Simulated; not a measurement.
**Single-point calculation of Al₄N₄F (part 2 of 3)**

Al₄N₄F (slab, 9 atoms in the cell); DFT LDA, scalar-relativistic, plane waves, PAW, PAW set soft_1, spin-polarised; cutoff 420 eV, 9×9×1 k-mesh, Gaussian smearing of 0.05 eV, collinear spins. The structure derives from an entry of the Crystallography Open Database.

Geometry of the input (Å; fractional positions):
```
3.0887  0.0000  0.0000
-1.5443  2.6749  0.0000
0.0000  0.0000  24.9417
N  0.3333  0.6667  0.1604
Al 0.6667  0.3333  0.1838
N  0.6667  0.3333  0.2595
Al 0.3333  0.6667  0.2829
N  0.3333  0.6667  0.3607
Al 0.6667  0.3333  0.3799
N  0.6667  0.3333  0.4585
Al 0.3333  0.6667  0.4788
F  0.7778  0.2222  0.4892
```

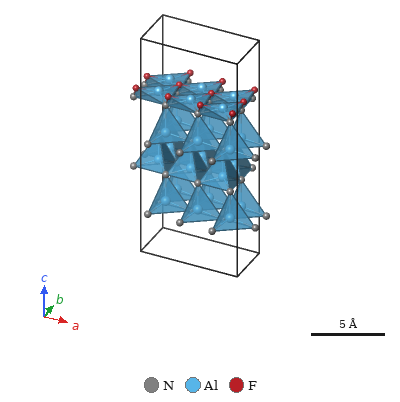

The structure (polyhedral view of the 3 × 2 repeat of the cell, with the vacuum cut short, seen slightly off an axis; polyhedra are completed across the faces of the cell). An atom can appear more than once, as a periodic image.

### Log, continued
```
SCF iter   1: F=—  HF=-4341.776954 eV  |F-HF|=—  |Δ(HF+E_count)|=         —  Δρ=6.79e-2 (↑6.13e-2 ↓6.79e-2)  dr2=6.31e1  dr2_m=1.15e0  M=0.067 μB ∫|m|=0.134 μB  β_m=0.30  ethr=3.10e-3  p=-0.000 e·Å  D=-2.24e-6 V/Å  ΔV_dip=0.00 eV  dr2_dipole=1.88e1  V_vac-E_F(+/−)=5.86/5.86 eV  ⟨swp⟩=10.4  Hψ=9787  notcnv=0  defer=17
efield: sawtooth ramp at fractional position 0.8048 (placed from the atoms, in the widest stretch of the axis that holds none; the zero of the levels goes with the place), width 0.0400; the density the first Hamiltonian is built on has a dipole p = -0.000 e·Å; the dipole correction subtracts the counter field D = -2.24e-6 V/Å, which shifts the + side's vacuum level by +0.00 eV against the − side's; the planar-averaged density in the ramp window peaks in size at 2.3e-6 e/Å³
preconditioner: auto → LDOS  [metal: Δε(μ)=0.008 eV  Ē_g=15.575 eV  σ=0.050 eV  W_gap=0.10  n_scr=16 (ndim 8)  ℏωp=15.7 eV  f_vac=0.520  D(μ)=1.40/eV (n_scr^D=8)]
spin=Collinear: LDOS preconditioning applied to the charge; magnetization (m = ρ↑ − ρ↓) channel mixes plain (no charge-response kernel on spin).
SCF iter   2: F=—  HF=-4342.078027 eV  |F-HF|=—  |Δ(HF+E_count)|=   3.01e-1  Δρ=7.54e-2 (↑7.05e-2 ↓7.54e-2)  dr2=5.47e2  dr2_m=6.18e-1  M=0.069 μB ∫|m|=0.129 μB  β_m=0.30  ethr=3.10e-3  p=0.478 e·Å  D=4.20e-1 V/Å  ΔV_dip=-10.48 eV  dr2_dipole=2.39e2  V_vac-E_F(+/−)=2.63/13.10 eV  ⟨swp⟩=5.5  Hψ=4421  notcnv=0  defer=164  κ⁻¹=1.0e0(r=1)
SCF iter   3: F=—  HF=-4334.557522 eV  |F-HF|=—  |Δ(HF+E_count)|=    7.52e0  Δρ=3.85e-2 (↑3.58e-2 ↓3.85e-2)  dr2=3.16e1  dr2_m=3.21e-1  M=0.012 μB ∫|m|=0.067 μB  β_m=0.30  ethr=3.10e-3  p=0.009 e·Å  D=8.28e-3 V/Å  ΔV_dip=-0.21 eV  dr2_dipole=1.24e1  V_vac-E_F(+/−)=5.57/5.77 eV  ⟨swp⟩=3.1  Hψ=3157  notcnv=0  defer=194  κ⁻¹=1.2e-3(r=2)
SCF iter   4: F=—  HF=-4330.021437 eV  |F-HF|=—  |Δ(HF+E_count)|=    4.54e0  Δρ=1.63e-2 (↑1.63e-2 ↓1.39e-2)  dr2=1.45e1  dr2_m=1.66e-1  M=0.050 μB ∫|m|=0.071 μB  β_m=0.30  ethr=3.10e-3  p=0.063 e·Å  D=5.51e-2 V/Å  ΔV_dip=-1.38 eV  dr2_dipole=8.23e0  V_vac-E_F(+/−)=5.40/6.77 eV  ⟨swp⟩=4.3  Hψ=3995  notcnv=0  defer=188  κ⁻¹=1.2e-4(r=3)
SCF iter   5: F=—  HF=-4329.644855 eV  |F-HF|=—  |Δ(HF+E_count)|=   3.77e-1  Δρ=1.38e-2 (↑1.38e-2 ↓1.17e-2)  dr2=1.36e1  dr2_m=8.79e-2  M=0.037 μB ∫|m|=0.055 μB  β_m=0.30  ethr=3.10e-3  p=0.094 e·Å  D=8.22e-2 V/Å  ΔV_dip=-2.05 eV  dr2_dipole=7.70e0  V_vac-E_F(+/−)=5.24/7.29 eV  ⟨swp⟩=3.6  Hψ=2332  notcnv=0  defer=186  κ⁻¹=1.1e-4(r=4)
SCF iter   6: F=—  HF=-4329.493002 eV  |F-HF|=—  |Δ(HF+E_count)|=   1.52e-1  Δρ=1.43e-2 (↑1.33e-2 ↓1.43e-2)  dr2=1.28e1  dr2_m=4.94e-2  M=0.004 μB ∫|m|=0.031 μB  β_m=0.30  ethr=3.10e-3  p=0.191 e·Å  D=1.67e-1 V/Å  ΔV_dip=-4.17 eV  dr2_dipole=7.23e0  V_vac-E_F(+/−)=3.98/8.15 eV  ⟨swp⟩=4.1  Hψ=2483  notcnv=0  defer=193  κ⁻¹=2.6e-5(r=5)
SCF iter   7: F=—  HF=-4329.280348 eV  |F-HF|=—  |Δ(HF+E_count)|=   2.13e-1  Δρ=6.32e-3 (↑6.19e-3 ↓6.32e-3)  dr2=4.74e-1  dr2_m=2.50e-2  M=0.032 μB ∫|m|=0.043 μB  β_m=0.39  ethr=3.10e-3  p=0.162 e·Å  D=1.43e-1 V/Å  ΔV_dip=-3.56 eV  dr2_dipole=4.80e-3  V_vac-E_F(+/−)=4.54/8.09 eV  ⟨swp⟩=2.2  Hψ=1820  notcnv=0  defer=189
Mixer restart at iter 7: flushing history
spin-set hold released at iteration 7 (site moments contracting): the magnetisation degrees of freedom join the quasi-Newton model from the next iteration; the mixer history was flushed
SCF iter   8: F=—  HF=-4329.246273 eV  |F-HF|=—  |Δ(HF+E_count)|=   3.41e-2  Δρ=3.86e-3 (↑3.72e-3 ↓3.86e-3)  dr2=3.39e-1  dr2_m=1.03e-2  M=0.041 μB ∫|m|=0.047 μB  β_m=0.50  ethr=1.22e-3  p=0.160 e·Å  D=1.41e-1 V/Å  ΔV_dip=-3.51 eV  dr2_dipole=7.23e-2  V_vac-E_F(+/−)=4.55/8.06 eV  ⟨swp⟩=2.3  Hψ=1521  notcnv=0  defer=189
density mixer auto → msr1: a metal under ldos (density of states about μ 1.03 of a free-electron gas's, 16 screened modes)
SCF iter   9: F=—  HF=-4329.232145 eV  |F-HF|=—  |Δ(HF+E_count)|=   1.41e-2  Δρ=2.26e-3 (↑2.26e-3 ↓2.26e-3)  dr2=1.67e-1  dr2_m=3.63e-3  M=0.043 μB ∫|m|=0.046 μB  β_m=0.70  ethr=8.69e-4  p=0.158 e·Å  D=1.39e-1 V/Å  ΔV_dip=-3.47 eV  dr2_dipole=4.15e-2  V_vac-E_F(+/−)=4.57/8.04 eV  ⟨swp⟩=2.2  Hψ=1905  notcnv=0  defer=200
SCF iter  10: F=—  HF=-4329.222711 eV  |F-HF|=—  |Δ(HF+E_count)|=   9.43e-3  Δρ=1.51e-3 (↑1.51e-3 ↓1.51e-3)  dr2=7.57e-2  dr2_m=1.75e-4  M=0.024 μB ∫|m|=0.026 μB  β_m=0.64  ethr=4.29e-4  p=0.158 e·Å  D=1.39e-1 V/Å  ΔV_dip=-3.47 eV  dr2_dipole=1.36e-2  V_vac-E_F(+/−)=4.62/8.09 eV  ⟨swp⟩=2.9  Hψ=1603  notcnv=0  defer=203
SCF iter  11: F=—  HF=-4329.217481 eV  |F-HF|=—  |Δ(HF+E_count)|=   5.23e-3  Δρ=6.88e-4 (↑6.73e-4 ↓6.88e-4)  dr2=8.69e-3  dr2_m=5.22e-5  M=0.025 μB ∫|m|=0.025 μB  β_m=0.80  ethr=1.94e-4  p=0.158 e·Å  D=1.39e-1 V/Å  ΔV_dip=-3.46 eV  dr2_dipole=4.78e-4  V_vac-E_F(+/−)=4.61/8.07 eV  ⟨swp⟩=2.3  Hψ=1626  notcnv=0  defer=203
SCF iter  12: F=—  HF=-4329.217231 eV  |F-HF|=—  |Δ(HF+E_count)|=   2.50e-4  Δρ=6.13e-4 (↑6.13e-4 ↓4.96e-4)  dr2=5.85e-3  dr2_m=4.25e-5  M=0.022 μB ∫|m|=0.023 μB  β_m=0.64  ethr=2.23e-5  p=0.159 e·Å  D=1.40e-1 V/Å  ΔV_dip=-3.49 eV  dr2_dipole=1.98e-3  V_vac-E_F(+/−)=4.61/8.10 eV  ⟨swp⟩=2.9  Hψ=2543  notcnv=0  defer=199
SCF iter  13: F=—  HF=-4329.216861 eV  |F-HF|=—  |Δ(HF+E_count)|=   3.71e-4  Δρ=4.03e-4 (↑4.03e-4 ↓1.61e-4)  dr2=1.49e-3  dr2_m=8.63e-5  M=0.029 μB ∫|m|=0.029 μB  β_m=0.82  ethr=1.50e-5  p=0.159 e·Å  D=1.40e-1 V/Å  ΔV_dip=-3.49 eV  dr2_dipole=6.22e-4  V_vac-E_F(+/−)=4.60/8.10 eV  ⟨swp⟩=1.1  Hψ=1262  notcnv=0  defer=199
SCF iter  14: F=—  HF=-4329.217084 eV  |F-HF|=—  |Δ(HF+E_count)|=   2.24e-4  Δρ=5.81e-4 (↑5.81e-4 ↓4.56e-4)  dr2=1.54e-4  dr2_m=4.97e-4  M=0.063 μB ∫|m|=0.063 μB  β_m=0.91  ethr=3.81e-6  p=0.160 e·Å  D=1.40e-1 V/Å  ΔV_dip=-3.50 eV  dr2_dipole=6.14e-5  V_vac-E_F(+/−)=4.60/8.10 eV  ⟨swp⟩=2.1  Hψ=1710  notcnv=0  defer=199
SCF iter  15: F=—  HF=-4329.217679 eV  |F-HF|=—  |Δ(HF+E_count)|=   5.95e-4  Δρ=1.01e-3 (↑1.01e-3 ↓8.62e-4)  dr2=3.78e-4  dr2_m=1.65e-3  M=0.110 μB ∫|m|=0.111 μB  β_m=0.95  ethr=3.94e-7  p=0.160 e·Å  D=1.40e-1 V/Å  ΔV_dip=-3.50 eV  dr2_dipole=2.09e-4  V_vac-E_F(+/−)=4.60/8.10 eV  ⟨swp⟩=2.6  Hψ=2100  notcnv=0  defer=199  recentre
SCF iter  16: F=-4329.218888 eV  HF=-4329.217894 eV  |F-HF|=9.95e-4  |Δ(HF+E_count)|=   2.15e-4  Δρ=1.10e-3 (↑1.10e-3 ↓1.04e-3)  dr2=1.65e-4  dr2_m=2.14e-3  M=0.125 μB ∫|m|=0.125 μB  β_m=0.47  ethr=3.94e-7  p=0.160 e·Å  D=1.40e-1 V/Å  ΔV_dip=-3.50 eV  dr2_dipole=7.42e-5  V_vac-E_F(+/−)=4.60/8.10 eV  ⟨swp⟩=1.8  Hψ=1572  notcnv=0  defer=199
SCF iter  17: F=-4329.222492 eV  HF=-4329.219412 eV  |F-HF|=3.08e-3  |Δ(HF+E_count)|=   1.52e-3  Δρ=1.77e-3 (↑1.77e-3 ↓1.77e-3)  dr2=2.14e-4  dr2_m=5.87e-3  M=0.195 μB ∫|m|=0.196 μB  β_m=0.70  ethr=3.94e-7  p=0.160 e·Å  D=1.41e-1 V/Å  ΔV_dip=-3.51 eV  dr2_dipole=5.10e-5  V_vac-E_F(+/−)=4.60/8.10 eV  ⟨swp⟩=2.8  Hψ=1996  notcnv=0  defer=199
SCF iter  18: F=-4329.232910 eV  HF=-4329.224956 eV  |F-HF|=7.95e-3  |Δ(HF+E_count)|=   5.54e-3  Δρ=3.45e-3 (↑3.07e-3 ↓3.45e-3)  dr2=2.49e-3  dr2_m=1.98e-2  M=0.334 μB ∫|m|=0.335 μB  β_m=0.60  ethr=3.94e-7  p=0.160 e·Å  D=1.41e-1 V/Å  ΔV_dip=-3.51 eV  dr2_dipole=1.16e-3  V_vac-E_F(+/−)=4.59/8.10 eV  ⟨swp⟩=3.0  Hψ=2544  notcnv=0  defer=199
SCF iter  19: F=-4328.914570 eV  HF=-4329.242525 eV  |F-HF|=3.28e-1  |Δ(HF+E_count)|=   1.76e-2  Δρ=5.67e-3 (↑3.27e-3 ↓5.67e-3)  dr2=2.23e-1  dr2_m=3.54e-2  M=0.473 μB ∫|m|=0.535 μB  β_m=0.87  ethr=3.94e-7  p=0.161 e·Å  D=1.41e-1 V/Å  ΔV_dip=-3.53 eV  dr2_dipole=1.32e-1  V_vac-E_F(+/−)=4.55/8.08 eV  ⟨swp⟩=3.8  Hψ=3122  notcnv=0  defer=199  recentre
SCF iter  20: F=-4328.772284 eV  HF=-4329.241799 eV  |F-HF|=4.70e-1  |Δ(HF+E_count)|=   7.26e-4  Δρ=5.75e-3 (↑2.90e-3 ↓5.75e-3)  dr2=3.12e-1  dr2_m=3.38e-2  M=0.516 μB ∫|m|=0.518 μB  β_m=0.98  ethr=3.94e-7  p=0.160 e·Å  D=1.41e-1 V/Å  ΔV_dip=-3.51 eV  dr2_dipole=1.84e-1  V_vac-E_F(+/−)=4.54/8.04 eV  ⟨swp⟩=3.5  Hψ=3466  notcnv=0  defer=200  recentre
SCF iter  21: F=-4329.217392 eV  HF=-4329.217688 eV  |F-HF|=2.96e-4  |Δ(HF+E_count)|=   2.41e-2  Δρ=9.15e-4 (↑9.09e-4 ↓9.15e-4)  dr2=9.20e-4  dr2_m=1.44e-3  M=0.106 μB ∫|m|=0.107 μB  β_m=0.24  ethr=3.94e-7  p=0.160 e·Å  D=1.40e-1 V/Å  ΔV_dip=-3.50 eV  dr2_dipole=3.03e-4  V_vac-E_F(+/−)=4.61/8.11 eV  ⟨swp⟩=4.3  Hψ=3695  notcnv=0  defer=200  recentre
SCF iter  22: F=-4329.208185 eV  HF=-4329.231453 eV  |F-HF|=2.33e-2  |Δ(HF+E_count)|=   1.38e-2  Δρ=4.62e-3 (↑3.43e-3 ↓4.62e-3)  dr2=2.71e-2  dr2_m=2.96e-2  M=0.427 μB ∫|m|=0.428 μB  β_m=0.09  ethr=3.94e-7  p=0.160 e·Å  D=1.41e-1 V/Å  ΔV_dip=-3.51 eV  dr2_dipole=1.49e-2  V_vac-E_F(+/−)=4.57/8.08 eV  ⟨swp⟩=3.9  Hψ=3129  notcnv=0  defer=200  recentre
SCF iter  23: F=-4329.232197 eV  HF=-4329.223723 eV  |F-HF|=8.47e-3  |Δ(HF+E_count)|=   7.73e-3  Δρ=3.16e-3 (↑2.90e-3 ↓3.16e-3)  dr2=1.13e-3  dr2_m=1.71e-2  M=0.311 μB ∫|m|=0.312 μB  β_m=0.30  ethr=3.94e-7  p=0.160 e·Å  D=1.41e-1 V/Å  ΔV_dip=-3.51 eV  dr2_dipole=3.81e-4  V_vac-E_F(+/−)=4.59/8.10 eV  ⟨swp⟩=3.1  Hψ=2981  notcnv=0  defer=200
SCF iter  24: F=-4329.224886 eV  HF=-4329.220620 eV  |F-HF|=4.27e-3  |Δ(HF+E_count)|=   3.10e-3  Δρ=2.19e-3 (↑2.19e-3 ↓2.16e-3)  dr2=7.75e-4  dr2_m=8.76e-3  M=0.233 μB ∫|m|=0.234 μB  β_m=0.32  ethr=3.94e-7  p=0.160 e·Å  D=1.41e-1 V/Å  ΔV_dip=-3.51 eV  dr2_dipole=8.76e-5  V_vac-E_F(+/−)=4.60/8.10 eV  ⟨swp⟩=2.8  Hψ=2142  notcnv=0  defer=200  recentre
SCF iter  25: F=-4329.237379 eV  HF=-4329.226952 eV  |F-HF|=1.04e-2  |Δ(HF+E_count)|=   6.33e-3  Δρ=3.69e-3 (↑3.33e-3 ↓3.69e-3)  dr2=2.23e-3  dr2_m=2.30e-2  M=0.364 μB ∫|m|=0.366 μB  β_m=0.58  ethr=3.94e-7  p=0.160 e·Å  D=1.40e-1 V/Å  ΔV_dip=-3.50 eV  dr2_dipole=8.43e-4  V_vac-E_F(+/−)=4.59/8.09 eV  ⟨swp⟩=3.6  Hψ=2865  notcnv=0  defer=200
SCF iter  26: F=-4329.221992 eV  HF=-4329.230083 eV  |F-HF|=8.09e-3  |Δ(HF+E_count)|=   3.13e-3  Δρ=3.74e-3 (↑3.74e-3 ↓3.09e-3)  dr2=1.36e-2  dr2_m=2.19e-2  M=0.389 μB ∫|m|=0.392 μB  β_m=0.33  ethr=3.94e-7  p=0.157 e·Å  D=1.38e-1 V/Å  ΔV_dip=-3.44 eV  dr2_dipole=7.43e-3  V_vac-E_F(+/−)=4.62/8.06 eV  ⟨swp⟩=3.0  Hψ=2714  notcnv=0  defer=200  recentre
SCF iter  27: F=-4329.217598 eV  HF=-4329.235775 eV  |F-HF|=1.82e-2  |Δ(HF+E_count)|=   5.69e-3  Δρ=4.34e-3 (↑3.50e-3 ↓4.34e-3)  dr2=2.30e-2  dr2_m=2.81e-2  M=0.435 μB ∫|m|=0.449 μB  β_m=0.30  ethr=3.94e-7  p=0.159 e·Å  D=1.40e-1 V/Å  ΔV_dip=-3.49 eV  dr2_dipole=1.25e-2  V_vac-E_F(+/−)=4.57/8.06 eV  ⟨swp⟩=3.2  Hψ=3058  notcnv=0  defer=200  recentre
SCF iter  28: F=-4329.227529 eV  HF=-4329.221894 eV  |F-HF|=5.64e-3  |Δ(HF+E_count)|=   1.39e-2  Δρ=2.52e-3 (↑2.52e-3 ↓2.50e-3)  dr2=1.16e-3  dr2_m=1.16e-2  M=0.264 μB ∫|m|=0.265 μB  β_m=0.09  ethr=3.94e-7  p=0.160 e·Å  D=1.40e-1 V/Å  ΔV_dip=-3.50 eV  dr2_dipole=2.78e-5  V_vac-E_F(+/−)=4.59/8.10 eV  ⟨swp⟩=3.6  Hψ=2996  notcnv=0  defer=200  recentre
SCF iter  29: F=-4329.234104 eV  HF=-4329.225247 eV  |F-HF|=8.86e-3  |Δ(HF+E_count)|=   3.35e-3  Δρ=3.25e-3 (↑3.25e-3 ↓3.14e-3)  dr2=1.74e-3  dr2_m=1.91e-2  M=0.337 μB ∫|m|=0.338 μB  β_m=0.05  ethr=3.94e-7  p=0.159 e·Å  D=1.40e-1 V/Å  ΔV_dip=-3.49 eV  dr2_dipole=4.76e-4  V_vac-E_F(+/−)=4.60/8.09 eV  ⟨swp⟩=2.7  Hψ=2220  notcnv=0  defer=200  recentre
SCF iter  30: F=-4329.239104 eV  HF=-4329.228322 eV  |F-HF|=1.08e-2  |Δ(HF+E_count)|=   3.07e-3  Δρ=3.82e-3 (↑3.44e-3 ↓3.82e-3)  dr2=2.59e-3  dr2_m=2.46e-2  M=0.380 μB ∫|m|=0.382 μB  β_m=0.07  ethr=3.94e-7  p=0.160 e·Å  D=1.40e-1 V/Å  ΔV_dip=-3.50 eV  dr2_dipole=1.05e-3  V_vac-E_F(+/−)=4.59/8.09 eV  ⟨swp⟩=3.4  Hψ=2755  notcnv=0  defer=200
SCF iter  31: F=-4329.241193 eV  HF=-4329.231176 eV  |F-HF|=1.00e-2  |Δ(HF+E_count)|=   2.85e-3  Δρ=4.00e-3 (↑3.54e-3 ↓4.00e-3)  dr2=3.86e-3  dr2_m=2.66e-2  M=0.407 μB ∫|m|=0.411 μB  β_m=0.11  ethr=3.94e-7  p=0.159 e·Å  D=1.40e-1 V/Å  ΔV_dip=-3.49 eV  dr2_dipole=1.75e-3  V_vac-E_F(+/−)=4.59/8.07 eV  ⟨swp⟩=2.3  Hψ=1940  notcnv=0  defer=200
SCF iter  32: F=-4329.249013 eV  HF=-4329.236364 eV  |F-HF|=1.26e-2  |Δ(HF+E_count)|=   5.19e-3  Δρ=3.71e-3 (↑3.42e-3 ↓3.71e-3)  dr2=1.05e-3  dr2_m=2.38e-2  M=0.435 μB ∫|m|=0.438 μB  β_m=0.49  ethr=3.94e-7  p=0.157 e·Å  D=1.38e-1 V/Å  ΔV_dip=-3.45 eV  dr2_dipole=1.57e-4  V_vac-E_F(+/−)=4.59/8.03 eV  ⟨swp⟩=3.0  Hψ=2276  notcnv=0  defer=200
SCF iter  33: F=-4329.243961 eV  HF=-4329.246132 eV  |F-HF|=2.17e-3  |Δ(HF+E_count)|=   9.77e-3  Δρ=3.34e-3 (↑2.66e-3 ↓3.34e-3)  dr2=7.90e-3  dr2_m=1.66e-2  M=0.476 μB ∫|m|=0.485 μB  β_m=0.03  ethr=3.94e-7  p=0.155 e·Å  D=1.36e-1 V/Å  ΔV_dip=-3.39 eV  dr2_dipole=4.28e-3  V_vac-E_F(+/−)=4.58/7.97 eV  ⟨swp⟩=3.3  Hψ=2642  notcnv=0  defer=200  recentre
SCF iter  34: F=-4329.186949 eV  HF=-4329.243306 eV  |F-HF|=5.64e-2  |Δ(HF+E_count)|=   2.83e-3  Δρ=2.99e-3 (↑2.99e-3 ↓2.21e-3)  dr2=4.07e-2  dr2_m=1.26e-2  M=0.429 μB ∫|m|=0.435 μB  β_m=0.07  ethr=3.94e-7  p=0.152 e·Å  D=1.34e-1 V/Å  ΔV_dip=-3.33 eV  dr2_dipole=2.33e-2  V_vac-E_F(+/−)=4.62/7.96 eV  ⟨swp⟩=3.1  Hψ=2585  notcnv=0  defer=200  recentre
SCF iter  35: F=-4329.136739 eV  HF=-4329.239609 eV  |F-HF|=1.03e-1  |Δ(HF+E_count)|=   3.70e-3  Δρ=3.24e-3 (↑3.24e-3 ↓2.24e-3)  dr2=7.37e-2  dr2_m=1.32e-2  M=0.381 μB ∫|m|=0.415 μB  β_m=0.02  ethr=3.94e-7  p=0.153 e·Å  D=1.34e-1 V/Å  ΔV_dip=-3.35 eV  dr2_dipole=3.89e-2  V_vac-E_F(+/−)=4.64/7.99 eV  ⟨swp⟩=3.3  Hψ=2989  notcnv=0  defer=200  recentre
SCF iter  36: F=-4329.248255 eV  HF=-4329.237715 eV  |F-HF|=1.05e-2  |Δ(HF+E_count)|=   1.89e-3  Δρ=3.40e-3 (↑3.33e-3 ↓3.40e-3)  dr2=1.29e-3  dr2_m=2.12e-2  M=0.429 μB ∫|m|=0.439 μB  β_m=0.02  ethr=3.94e-7  p=0.157 e·Å  D=1.37e-1 V/Å  ΔV_dip=-3.43 eV  dr2_dipole=4.19e-4  V_vac-E_F(+/−)=4.59/8.02 eV  ⟨swp⟩=3.0  Hψ=3011  notcnv=0  defer=200
SCF iter  37: F=-4329.235417 eV  HF=-4329.240544 eV  |F-HF|=5.13e-3  |Δ(HF+E_count)|=   2.83e-3  Δρ=3.12e-3 (↑3.12e-3 ↓2.90e-3)  dr2=9.65e-3  dr2_m=1.71e-2  M=0.431 μB ∫|m|=0.441 μB  β_m=0.03  ethr=3.94e-7  p=0.155 e·Å  D=1.36e-1 V/Å  ΔV_dip=-3.39 eV  dr2_dipole=5.28e-3  V_vac-E_F(+/−)=4.60/7.99 eV  ⟨swp⟩=2.4  Hψ=2281  notcnv=0  defer=200  recentre
SCF iter  38: F=-4329.250363 eV  HF=-4329.239939 eV  |F-HF|=1.04e-2  |Δ(HF+E_count)|=   6.05e-4  Δρ=3.49e-3 (↑3.17e-3 ↓3.49e-3)  dr2=1.25e-3  dr2_m=2.08e-2  M=0.442 μB ∫|m|=0.456 μB  ethr=3.94e-7  p=0.157 e·Å  D=1.37e-1 V/Å  ΔV_dip=-3.43 eV  dr2_dipole=4.59e-4  V_vac-E_F(+/−)=4.59/8.01 eV  ⟨swp⟩=19.6  Hψ=14057  notcnv=0
Mixer restart at iter 38: flushing history
iteration 38: the SCF's residuals had fallen too slowly under its mixing. It goes on by minimising its free energy, and can end on another state than longer mixing would; under `scf.algorithm: density_mixing` no SCF does so, but by `scf.convergence.dm_fallback`
SCF iter  39: F=—  HF=-4329.256569 eV  |F-HF|=—  |Δ(HF+E_count)|=   1.66e-2  Δρ=7.26e-4 (↑6.48e-4 ↓7.26e-4)  dr2=3.68e-3  dr2_m=8.25e-4  M=0.478 μB ∫|m|=0.509 μB  ethr=3.94e-7  p=0.147 e·Å  D=1.29e-1 V/Å  ΔV_dip=-3.23 eV  dr2_dipole=1.30e-3  V_vac-E_F(+/−)=4.56/7.79 eV  ⟨swp⟩=14.8  Hψ=16418  notcnv=0
SCF iter  40: F=—  HF=-4329.256869 eV  |F-HF|=—  |Δ(HF+E_count)|=   3.00e-4  Δρ=2.65e-4 (↑2.65e-4 ↓1.75e-4)  dr2=1.01e-3  dr2_m=1.70e-5  M=0.471 μB ∫|m|=0.505 μB  ethr=3.94e-7  p=0.149 e·Å  D=1.31e-1 V/Å  ΔV_dip=-3.26 eV  dr2_dipole=1.43e-4  V_vac-E_F(+/−)=4.59/7.85 eV  ⟨swp⟩=9.0  Hψ=9794  notcnv=0
```

The LDA single point behind this (9 atoms in its input) needed 3.4 min on one thread of Arm Neoverse V2, with a peak memory of 0.79 GiB. Launch command: `dft run input.yaml --threads 1 --pin off --max-ram 3072MiB --backend cpu --events-out ev --progress --plain --runs-dir out`. The host was shared with other jobs. The program was a development build.
